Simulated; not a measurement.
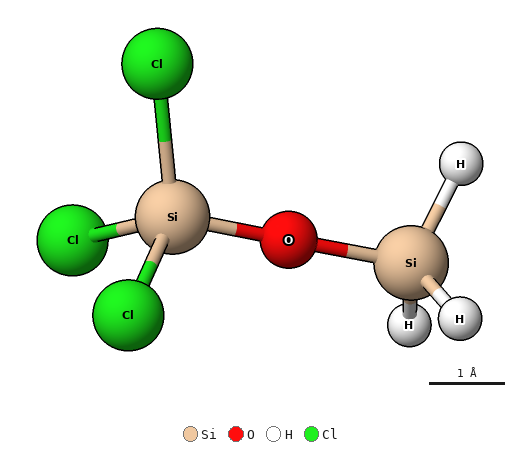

**Figure 1.** The input geometry (ball-and-stick view, seen at a tilt). Bond lengths as drawn: Cl–Si 2.17 Å, H–Si 1.51 Å and O–Si 1.65 to 1.73 Å.

Molecular dynamics, with input and output: Si2H3Cl3O (part 1 of 2)

The run: molecular dynamics of Si2H3Cl3O. Method and program: RKS PBE/6-31G.

It belongs to a series of runs on one base structure; here: dynamics from the start.

## What the program printed
```
Engine: dft, aarch64-unknown-linux-gnu
Functional definition: PBE
  parameter kappa = 0.804
  parameter beta = 0.06672455060314922
  exchange = pbe_x(kappa = kappa, mu = beta*pi^2/3)
  correlation = pbe_c(beta = beta)
937 factors; integrals over basis functions are off by at most 1.6e-4 eV
mean field evaluation 1: about -55385.1976 eV, gradient 5.9e1 eV
mean field evaluation 2: about -55327.9014 eV, gradient 1.7e2 eV
mean field evaluation 4: about -55391.5868 eV, gradient 1.4e1 eV
mean field evaluation 8: about -55392.1853 eV, gradient 5.3e-1 eV
mean field evaluation 16: about -55392.1860 eV, gradient 2.6e-5 eV
mean field -55392.18598528 eV, -2035.6252887869 hartree, gradient 2.6e-5 eV, S^2 0.000000; 0 other end points of the search recorded, 0 dependent functions left out
the calculation of the forces begins
reference -55392.18602714 eV, -2035.6252903252 hartree; 45, 45 occupied and 35, 35 virtual orbitals, 937 factors
md step     0: t =     0.00 fs  T =   400.0 K  F+E_penalty+E_count = -55392.18598528 eV  E_kin = 0.361928 eV  conserved = -55391.82405729 eV  (25 SCF iters)
these checks for a lower state are left out or cut short: starts, cluster_reference, orbital_swaps, neighbouring_geometries, increment
937 factors; integrals over basis functions are off by at most 1.6e-4 eV
mean field -55392.18432794 eV, -2035.6252278809 hartree, gradient 1.2e-5 eV, S^2 0.000000; 0 other end points of the search recorded, 0 dependent functions left out
the calculation of the forces begins
reference -55392.18436981 eV, -2035.6252294194 hartree; 45, 45 occupied and 35, 35 virtual orbitals, 937 factors
md step     1: t =     0.50 fs  T =   398.2 K  F+E_penalty+E_count = -55392.18432794 eV  E_kin = 0.360277 eV  conserved = -55391.82405135 eV  (22 SCF iters)
[... from here on the SCF iterations and repeated set-up lines of each step are left out, up to the last step ...]
md step     2: t =     1.00 fs  T =   392.8 K  F+E_penalty+E_count = -55392.17942614 eV  E_kin = 0.355408 eV  conserved = -55391.82401801 eV  (22 SCF iters)
md step     3: t =     1.50 fs  T =   384.5 K  F+E_penalty+E_count = -55392.17184125 eV  E_kin = 0.347882 eV  conserved = -55391.82396021 eV  (22 SCF iters)
md step     4: t =     2.00 fs  T =   374.2 K  F+E_penalty+E_count = -55392.16251070 eV  E_kin = 0.338625 eV  conserved = -55391.82388715 eV  (22 SCF iters)
md step     5: t =     2.50 fs  T =   363.4 K  F+E_penalty+E_count = -55392.15260332 eV  E_kin = 0.328795 eV  conserved = -55391.82381222 eV  (22 SCF iters)
md step     6: t =     3.00 fs  T =   353.2 K  F+E_penalty+E_count = -55392.14330928 eV  E_kin = 0.319566 eV  conserved = -55391.82375087 eV  (22 SCF iters)
md step     7: t =     3.50 fs  T =   344.7 K  F+E_penalty+E_count = -55392.13560394 eV  E_kin = 0.311901 eV  conserved = -55391.82371528 eV  (22 SCF iters)
md step     8: t =     4.00 fs  T =   338.6 K  F+E_penalty+E_count = -55392.13004957 eV  E_kin = 0.306357 eV  conserved = -55391.82371251 eV  (21 SCF iters)
md step     9: t =     4.50 fs  T =   334.8 K  F+E_penalty+E_count = -55392.12668679 eV  E_kin = 0.302974 eV  conserved = -55391.82374246 eV  (21 SCF iters)
md step    10: t =     5.00 fs  T =   333.0 K  F+E_penalty+E_count = -55392.12504678 eV  E_kin = 0.301292 eV  conserved = -55391.82379618 eV  (21 SCF iters)
md step    11: t =     5.50 fs  T =   332.1 K  F+E_penalty+E_count = -55392.12428422 eV  E_kin = 0.300480 eV  conserved = -55391.82386026 eV  (22 SCF iters)
md step    12: t =     6.00 fs  T =   331.0 K  F+E_penalty+E_count = -55392.12338350 eV  E_kin = 0.299536 eV  conserved = -55391.82392006 eV  (22 SCF iters)
md step    13: t =     6.50 fs  T =   328.8 K  F+E_penalty+E_count = -55392.12138329 eV  E_kin = 0.297511 eV  conserved = -55391.82396411 eV  (22 SCF iters)
md step    14: t =     7.00 fs  T =   324.6 K  F+E_penalty+E_count = -55392.11756189 eV  E_kin = 0.293691 eV  conserved = -55391.82398534 eV  (22 SCF iters)
md step    15: t =     7.50 fs  T =   318.0 K  F+E_penalty+E_count = -55392.11155284 eV  E_kin = 0.287709 eV  conserved = -55391.82398179 eV  (22 SCF iters)
md step    16: t =     8.00 fs  T =   309.0 K  F+E_penalty+E_count = -55392.10338068 eV  E_kin = 0.279590 eV  conserved = -55391.82395569 eV  (22 SCF iters)
md step    17: t =     8.50 fs  T =   298.1 K  F+E_penalty+E_count = -55392.09342871 eV  E_kin = 0.269710 eV  conserved = -55391.82391267 eV  (23 SCF iters)
md step    18: t =     9.00 fs  T =   285.9 K  F+E_penalty+E_count = -55392.08235675 eV  E_kin = 0.258723 eV  conserved = -55391.82385926 eV  (22 SCF iters)
md step    19: t =     9.50 fs  T =   273.5 K  F+E_penalty+E_count = -55392.07099443 eV  E_kin = 0.247450 eV  conserved = -55391.82380312 eV  (22 SCF iters)
md step    20: t =    10.00 fs  T =   261.7 K  F+E_penalty+E_count = -55392.06022290 eV  E_kin = 0.236767 eV  conserved = -55391.82375070 eV  (22 SCF iters)
md step    21: t =    10.50 fs  T =   251.4 K  F+E_penalty+E_count = -55392.05086414 eV  E_kin = 0.227488 eV  conserved = -55391.82370874 eV  (22 SCF iters)
md step    22: t =    11.00 fs  T =   243.4 K  F+E_penalty+E_count = -55392.04358037 eV  E_kin = 0.220272 eV  conserved = -55391.82368193 eV  (26 SCF iters)
md step    23: t =    11.50 fs  T =   238.2 K  F+E_penalty+E_count = -55392.03879717 eV  E_kin = 0.215542 eV  conserved = -55391.82367316 eV  (21 SCF iters)
md step    24: t =    12.00 fs  T =   235.9 K  F+E_penalty+E_count = -55392.03665352 eV  E_kin = 0.213437 eV  conserved = -55391.82368352 eV  (21 SCF iters)
md step    25: t =    12.50 fs  T =   236.3 K  F+E_penalty+E_count = -55392.03698353 eV  E_kin = 0.213790 eV  conserved = -55391.82371216 eV  (21 SCF iters)
md step    26: t =    13.00 fs  T =   238.9 K  F+E_penalty+E_count = -55392.03933243 eV  E_kin = 0.216153 eV  conserved = -55391.82375574 eV  (21 SCF iters)
md step    27: t =    13.50 fs  T =   243.0 K  F+E_penalty+E_count = -55392.04300890 eV  E_kin = 0.219837 eV  conserved = -55391.82380985 eV  (21 SCF iters)
md step    28: t =    14.00 fs  T =   247.6 K  F+E_penalty+E_count = -55392.04716545 eV  E_kin = 0.224004 eV  conserved = -55391.82386697 eV  (22 SCF iters)
md step    29: t =    14.50 fs  T =   251.7 K  F+E_penalty+E_count = -55392.05090937 eV  E_kin = 0.227769 eV  conserved = -55391.82391950 eV  (22 SCF iters)
md step    30: t =    15.00 fs  T =   254.6 K  F+E_penalty+E_count = -55392.05342656 eV  E_kin = 0.230325 eV  conserved = -55391.82395930 eV  (22 SCF iters)
md step    31: t =    15.50 fs  T =   255.4 K  F+E_penalty+E_count = -55392.05411057 eV  E_kin = 0.231073 eV  conserved = -55391.82397934 eV  (22 SCF iters)
md step    32: t =    16.00 fs  T =   253.9 K  F+E_penalty+E_count = -55392.05267600 eV  E_kin = 0.229731 eV  conserved = -55391.82397401 eV  (22 SCF iters)
md step    33: t =    16.50 fs  T =   250.2 K  F+E_penalty+E_count = -55392.04923843 eV  E_kin = 0.226416 eV  conserved = -55391.82394223 eV  (22 SCF iters)
md step    34: t =    17.00 fs  T =   245.0 K  F+E_penalty+E_count = -55392.04433146 eV  E_kin = 0.221658 eV  conserved = -55391.82388729 eV  (22 SCF iters)
md step    35: t =    17.50 fs  T =   239.1 K  F+E_penalty+E_count = -55392.03884723 eV  E_kin = 0.216339 eV  conserved = -55391.82381830 eV  (22 SCF iters)
md step    36: t =    18.00 fs  T =   233.8 K  F+E_penalty+E_count = -55392.03389098 eV  E_kin = 0.211550 eV  conserved = -55391.82374857 eV  (22 SCF iters)
md step    37: t =    18.50 fs  T =   230.3 K  F+E_penalty+E_count = -55392.03057016 eV  E_kin = 0.208385 eV  conserved = -55391.82369323 eV  (22 SCF iters)
md step    38: t =    19.00 fs  T =   229.6 K  F+E_penalty+E_count = -55392.02975943 eV  E_kin = 0.207707 eV  conserved = -55391.82366524 eV  (21 SCF iters)
md step    39: t =    19.50 fs  T =   232.0 K  F+E_penalty+E_count = -55392.03190190 eV  E_kin = 0.209953 eV  conserved = -55391.82367118 eV  (21 SCF iters)
md step    40: t =    20.00 fs  T =   237.7 K  F+E_penalty+E_count = -55392.03690455 eV  E_kin = 0.215032 eV  conserved = -55391.82370978 eV  (21 SCF iters)
md step    41: t =    20.50 fs  T =   245.7 K  F+E_penalty+E_count = -55392.04415778 eV  E_kin = 0.222347 eV  conserved = -55391.82377213 eV  (22 SCF iters)
md step    42: t =    21.00 fs  T =   255.2 K  F+E_penalty+E_count = -55392.05267307 eV  E_kin = 0.230922 eV  conserved = -55391.82384467 eV  (22 SCF iters)
md step    43: t =    21.50 fs  T =   264.8 K  F+E_penalty+E_count = -55392.06129504 eV  E_kin = 0.239619 eV  conserved = -55391.82391243 eV  (22 SCF iters)
md step    44: t =    22.00 fs  T =   273.4 K  F+E_penalty+E_count = -55392.06893078 eV  E_kin = 0.247354 eV  conserved = -55391.82396403 eV  (22 SCF iters)
md step    45: t =    22.50 fs  T =   279.9 K  F+E_penalty+E_count = -55392.07473600 eV  E_kin = 0.253291 eV  conserved = -55391.82399139 eV  (22 SCF iters)
md step    46: t =    23.00 fs  T =   284.0 K  F+E_penalty+E_count = -55392.07823397 eV  E_kin = 0.256954 eV  conserved = -55391.82399374 eV  (26 SCF iters)
md step    47: t =    23.50 fs  T =   285.4 K  F+E_penalty+E_count = -55392.07934636 eV  E_kin = 0.258259 eV  conserved = -55391.82397333 eV  (22 SCF iters)
md step    48: t =    24.00 fs  T =   284.6 K  F+E_penalty+E_count = -55392.07835969 eV  E_kin = 0.257486 eV  conserved = -55391.82393619 eV  (22 SCF iters)
md step    49: t =    24.50 fs  T =   282.0 K  F+E_penalty+E_count = -55392.07583863 eV  E_kin = 0.255192 eV  conserved = -55391.82388839 eV  (22 SCF iters)
md step    50: t =    25.00 fs  T =   278.6 K  F+E_penalty+E_count = -55392.07251803 eV  E_kin = 0.252103 eV  conserved = -55391.82383810 eV  (22 SCF iters)
md step    51: t =    25.50 fs  T =   275.2 K  F+E_penalty+E_count = -55392.06918072 eV  E_kin = 0.248995 eV  conserved = -55391.82379182 eV  (22 SCF iters)
md step    52: t =    26.00 fs  T =   272.5 K  F+E_penalty+E_count = -55392.06654677 eV  E_kin = 0.246582 eV  conserved = -55391.82375643 eV  (22 SCF iters)
md step    53: t =    26.50 fs  T =   271.2 K  F+E_penalty+E_count = -55392.06517340 eV  E_kin = 0.245417 eV  conserved = -55391.82373619 eV  (22 SCF iters)
md step    54: t =    27.00 fs  T =   271.7 K  F+E_penalty+E_count = -55392.06538255 eV  E_kin = 0.245820 eV  conserved = -55391.82373379 eV  (22 SCF iters)
md step    55: t =    27.50 fs  T =   273.9 K  F+E_penalty+E_count = -55392.06721562 eV  E_kin = 0.247835 eV  conserved = -55391.82374948 eV  (22 SCF iters)
md step    56: t =    28.00 fs  T =   277.6 K  F+E_penalty+E_count = -55392.07042309 eV  E_kin = 0.251213 eV  conserved = -55391.82378181 eV  (22 SCF iters)
md step    57: t =    28.50 fs  T =   282.3 K  F+E_penalty+E_count = -55392.07448844 eV  E_kin = 0.255443 eV  conserved = -55391.82382825 eV  (22 SCF iters)
md step    58: t =    29.00 fs  T =   287.1 K  F+E_penalty+E_count = -55392.07868270 eV  E_kin = 0.259801 eV  conserved = -55391.82388293 eV  (22 SCF iters)
md step    59: t =    29.50 fs  T =   291.2 K  F+E_penalty+E_count = -55392.08215202 eV  E_kin = 0.263441 eV  conserved = -55391.82393846 eV  (22 SCF iters)
md step    60: t =    30.00 fs  T =   293.4 K  F+E_penalty+E_count = -55392.08402832 eV  E_kin = 0.265500 eV  conserved = -55391.82398790 eV  (22 SCF iters)
md step    61: t =    30.50 fs  T =   293.1 K  F+E_penalty+E_count = -55392.08354976 eV  E_kin = 0.265223 eV  conserved = -55391.82402292 eV  (22 SCF iters)
md step    62: t =    31.00 fs  T =   289.7 K  F+E_penalty+E_count = -55392.08018711 eV  E_kin = 0.262086 eV  conserved = -55391.82403673 eV  (22 SCF iters)
md step    63: t =    31.50 fs  T =   282.8 K  F+E_penalty+E_count = -55392.07375183 eV  E_kin = 0.255901 eV  conserved = -55391.82402457 eV  (22 SCF iters)
md step    64: t =    32.00 fs  T =   272.9 K  F+E_penalty+E_count = -55392.06446809 eV  E_kin = 0.246893 eV  conserved = -55391.82398516 eV  (22 SCF iters)
md step    65: t =    32.50 fs  T =   260.5 K  F+E_penalty+E_count = -55392.05298593 eV  E_kin = 0.235704 eV  conserved = -55391.82392324 eV  (22 SCF iters)
md step    66: t =    33.00 fs  T =   246.8 K  F+E_penalty+E_count = -55392.04031103 eV  E_kin = 0.223329 eV  conserved = -55391.82384705 eV  (22 SCF iters)
md step    67: t =    33.50 fs  T =   233.2 K  F+E_penalty+E_count = -55392.02765761 eV  E_kin = 0.210967 eV  conserved = -55391.82377121 eV  (22 SCF iters)
md step    68: t =    34.00 fs  T =   220.8 K  F+E_penalty+E_count = -55392.01622863 eV  E_kin = 0.199808 eV  conserved = -55391.82371057 eV  (22 SCF iters)
md step    69: t =    34.50 fs  T =   210.9 K  F+E_penalty+E_count = -55392.00698007 eV  E_kin = 0.190795 eV  conserved = -55391.82367837 eV  (22 SCF iters)
md step    70: t =    35.00 fs  T =   203.8 K  F+E_penalty+E_count = -55392.00042123 eV  E_kin = 0.184434 eV  conserved = -55391.82368088 eV  (26 SCF iters)
md step    71: t =    35.50 fs  T =   199.7 K  F+E_penalty+E_count = -55391.99651431 eV  E_kin = 0.180692 eV  conserved = -55391.82371639 eV  (22 SCF iters)
md step    72: t =    36.00 fs  T =   197.9 K  F+E_penalty+E_count = -55391.99470010 eV  E_kin = 0.179020 eV  conserved = -55391.82377508 eV  (22 SCF iters)
md step    73: t =    36.50 fs  T =   197.3 K  F+E_penalty+E_count = -55391.99404464 eV  E_kin = 0.178502 eV  conserved = -55391.82384335 eV  (22 SCF iters)
md step    74: t =    37.00 fs  T =   196.8 K  F+E_penalty+E_count = -55391.99345711 eV  E_kin = 0.178061 eV  conserved = -55391.82390604 eV  (22 SCF iters)
md step    75: t =    37.50 fs  T =   195.3 K  F+E_penalty+E_count = -55391.99192383 eV  E_kin = 0.176696 eV  conserved = -55391.82395176 eV  (22 SCF iters)
md step    76: t =    38.00 fs  T =   191.9 K  F+E_penalty+E_count = -55391.98869529 eV  E_kin = 0.173662 eV  conserved = -55391.82397274 eV  (22 SCF iters)
md step    77: t =    38.50 fs  T =   186.3 K  F+E_penalty+E_count = -55391.98340170 eV  E_kin = 0.168588 eV  conserved = -55391.82396811 eV  (22 SCF iters)
md step    78: t =    39.00 fs  T =   178.5 K  F+E_penalty+E_count = -55391.97607926 eV  E_kin = 0.161506 eV  conserved = -55391.82394067 eV  (22 SCF iters)
md step    79: t =    39.50 fs  T =   168.9 K  F+E_penalty+E_count = -55391.96712811 eV  E_kin = 0.152806 eV  conserved = -55391.82389664 eV  (22 SCF iters)
md step    80: t =    40.00 fs  T =   158.2 K  F+E_penalty+E_count = -55391.95721891 eV  E_kin = 0.143150 eV  conserved = -55391.82384361 eV  (22 SCF iters)
md step    81: t =    40.50 fs  T =   147.4 K  F+E_penalty+E_count = -55391.94717374 eV  E_kin = 0.133349 eV  conserved = -55391.82378960 eV  (22 SCF iters)
md step    82: t =    41.00 fs  T =   137.3 K  F+E_penalty+E_count = -55391.93783949 eV  E_kin = 0.124246 eV  conserved = -55391.82374126 eV  (23 SCF iters)
md step    83: t =    41.50 fs  T =   128.9 K  F+E_penalty+E_count = -55391.92997282 eV  E_kin = 0.116590 eV  conserved = -55391.82370554 eV  (22 SCF iters)
md step    84: t =    42.00 fs  T =   122.6 K  F+E_penalty+E_count = -55391.92413888 eV  E_kin = 0.110945 eV  conserved = -55391.82368583 eV  (22 SCF iters)
md step    85: t =    42.50 fs  T =   118.9 K  F+E_penalty+E_count = -55391.92064436 eV  E_kin = 0.107618 eV  conserved = -55391.82368546 eV  (21 SCF iters)
md step    86: t =    43.00 fs  T =   117.8 K  F+E_penalty+E_count = -55391.91949503 eV  E_kin = 0.106618 eV  conserved = -55391.82370326 eV  (22 SCF iters)
md step    87: t =    43.50 fs  T =   119.0 K  F+E_penalty+E_count = -55391.92039801 eV  E_kin = 0.107658 eV  conserved = -55391.82373881 eV  (21 SCF iters)
md step    88: t =    44.00 fs  T =   121.8 K  F+E_penalty+E_count = -55391.92278952 eV  E_kin = 0.110179 eV  conserved = -55391.82378784 eV  (22 SCF iters)
md step    89: t =    44.50 fs  T =   125.4 K  F+E_penalty+E_count = -55391.92590117 eV  E_kin = 0.113423 eV  conserved = -55391.82384352 eV  (23 SCF iters)
md step    90: t =    45.00 fs  T =   128.8 K  F+E_penalty+E_count = -55391.92885587 eV  E_kin = 0.116519 eV  conserved = -55391.82389925 eV  (22 SCF iters)
md step    91: t =    45.50 fs  T =   131.1 K  F+E_penalty+E_count = -55391.93078081 eV  E_kin = 0.118603 eV  conserved = -55391.82394709 eV  (22 SCF iters)
md step    92: t =    46.00 fs  T =   131.4 K  F+E_penalty+E_count = -55391.93093547 eV  E_kin = 0.118938 eV  conserved = -55391.82397903 eV  (22 SCF iters)
md step    93: t =    46.50 fs  T =   129.4 K  F+E_penalty+E_count = -55391.92883841 eV  E_kin = 0.117048 eV  conserved = -55391.82398807 eV  (22 SCF iters)
md step    94: t =    47.00 fs  T =   124.7 K  F+E_penalty+E_count = -55391.92437555 eV  E_kin = 0.112818 eV  conserved = -55391.82396993 eV  (27 SCF iters)
md step    95: t =    47.50 fs  T =   117.8 K  F+E_penalty+E_count = -55391.91786516 eV  E_kin = 0.106563 eV  conserved = -55391.82392377 eV  (22 SCF iters)
md step    96: t =    48.00 fs  T =   109.4 K  F+E_penalty+E_count = -55391.91005832 eV  E_kin = 0.099024 eV  conserved = -55391.82385592 eV  (22 SCF iters)
md step    97: t =    48.50 fs  T =   100.9 K  F+E_penalty+E_count = -55391.90204719 eV  E_kin = 0.091281 eV  conserved = -55391.82377691 eV  (23 SCF iters)
md step    98: t =    49.00 fs  T =    93.5 K  F+E_penalty+E_count = -55391.89509009 eV  E_kin = 0.084577 eV  conserved = -55391.82370221 eV  (21 SCF iters)
md step    99: t =    49.50 fs  T =    88.5 K  F+E_penalty+E_count = -55391.89037010 eV  E_kin = 0.080081 eV  conserved = -55391.82364830 eV  (22 SCF iters)
these checks for a lower state are left out or cut short: starts, cluster_reference, orbital_swaps, neighbouring_geometries, increment
937 factors; integrals over basis functions are off by at most 1.7e-4 eV
mean field -55391.88874232 eV, -2035.6143653094 hartree, gradient 1.6e-5 eV, S^2 0.000000; 0 other end points of the search recorded, 0 dependent functions left out
the calculation of the forces begins
reference -55391.88878423 eV, -2035.6143668498 hartree; 45, 45 occupied and 35, 35 virtual orbitals, 937 factors
937 factors; integrals over basis functions are off by at most 1.7e-4 eV
mean field evaluation 704: about -55391.8887 eV, gradient 2.1e-3 eV
mean field -55391.88874232 eV, -2035.6143653094 hartree, gradient 1.6e-5 eV, S^2 0.000000; 1 other end points of the search recorded, 0 dependent functions left out
the calculation of the forces begins
reference -55391.88878423 eV, -2035.6143668498 hartree; 45, 45 occupied and 35, 35 virtual orbitals, 937 factors
md step   100: t =    50.00 fs  T =    86.9 K  F+E_penalty+E_count = -55391.88874232 eV  E_kin = 0.078642 eV  conserved = -55391.82362710 eV  (28 SCF iters)
```

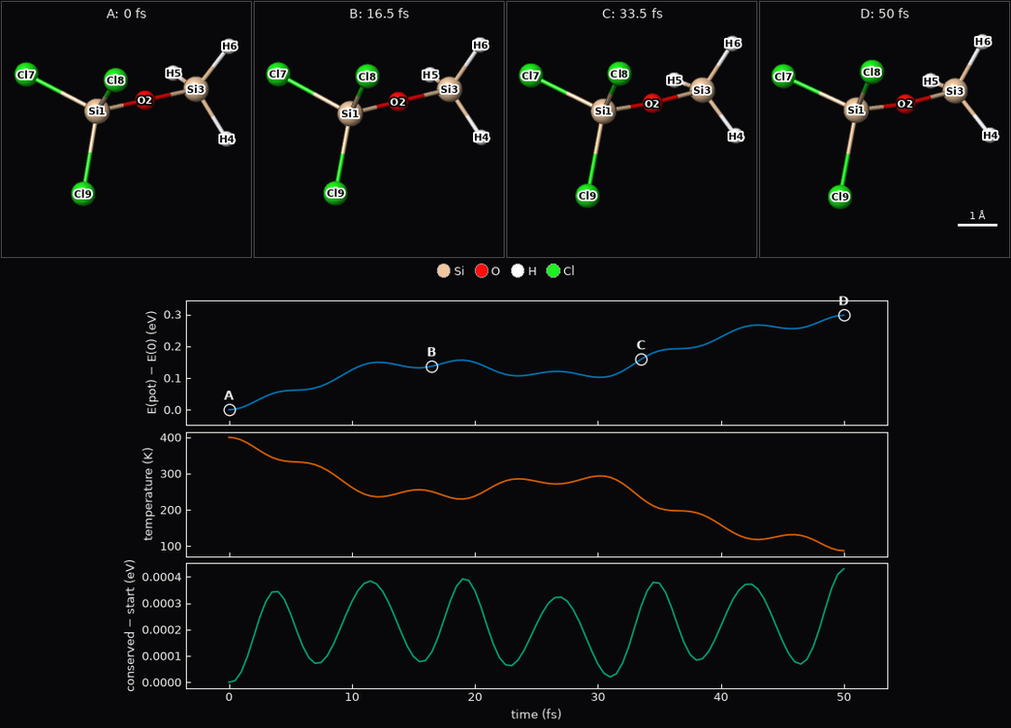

**Figure 2.** Frames of the molecular dynamics (ball-and-stick, seen at a tilt) above the curves, on which the letters mark them. The trajectory kept here has 101 frames over 50 fs. The temperature starts at 400 K, ranges from 87 to 400 K and averages 193 K over the second half. The potential energy ends 0.297 eV above its first value. The conserved quantity stays within 0.00043 eV. After an unweighted best fit of the last frame on the first, the root-mean-square displacement is 0.18 Å, and Cl9 has moved furthest (0.35 Å).

```
Total energy: -55391.88878423 eV, -2035.6143668498 hartree
Atom 0 at    -0.104438    -0.001496    -0.206196 Å, force    -0.213709    -0.669720    -1.697308 eV/Å
Atom 1 at    -0.855557    -0.264327     1.202367 Å, force    -0.312064     0.029705     1.097522 eV/Å
Atom 2 at    -1.498185    -0.458125     2.798126 Å, force     1.179215     0.361148     0.564988 eV/Å
Atom 3 at    -2.727699    -1.225911     2.705176 Å, force    -0.859179    -0.526696    -0.132299 eV/Å
Atom 4 at    -0.444803    -1.183195     3.646967 Å, force    -0.265323     0.124941    -0.274791 eV/Å
Atom 5 at    -1.725402     0.909019     3.396360 Å, force    -0.057107     0.029950    -0.086295 eV/Å
Atom 6 at     2.020600     0.077688    -0.304009 Å, force     0.735100    -0.127427     0.272739 eV/Å
Atom 7 at    -0.614626     1.983444    -0.976067 Å, force    -0.314262    -0.307526    -0.069002 eV/Å
Atom 8 at    -0.621057    -1.877263    -1.398359 Å, force     0.107327     1.085625     0.324447 eV/Å
Dipole moment:    -0.327680    -0.012914     0.817620 e Å
```

Timing: the PBE/6-31G dynamics run behind this (9 atoms in its input) needed 8.4 min of wall time on one thread of Arm Neoverse V1, with a peak memory of 0.13 GiB. Launch command: `dft run input.yaml --threads 1 --pin off --max-ram 2048MiB --backend cpu --events-out ev --progress --plain --runs-dir out`. The host was shared with other jobs. The program was a development build.
